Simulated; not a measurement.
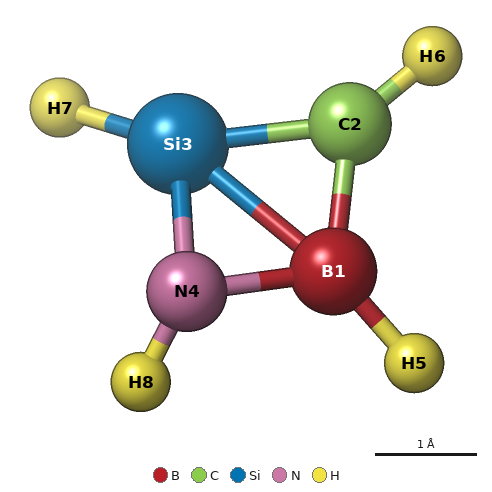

Orthographic view. Atoms fade into the background with distance from the viewer. The geometry was computed by an optimisation with PBE-D4/def2-SVP. No frequency run is at hand to confirm it as a minimum.

Write a Z-matrix (Å, degrees) in the order of the atom numbers, with these reference atoms: 2 to 1; 3 to 2, 1; 4 to 1, 2, 3; 5 to 1, 4, 3; 6 to 2, 1, 5; 7 to 3, 2, 6; 8 to 4, 1, 5.

```
B  
C    1   1.551
Si   2   1.733   1    79.6
N    1   1.501   2   106.9   3   -17.1
H    1   1.217   4   123.0   3  -154.5
H    2   1.092   1   137.4   5   -16.0
H    3   1.509   2   143.8   6    25.0
H    4   1.024   1   121.5   5   -24.9
```

Run time: the run behind this (8 atoms in its input) took 42 s (wall time) on 2 threads of Intel Xeon 6975P-C. The host was shared with other jobs. The program was a development build.
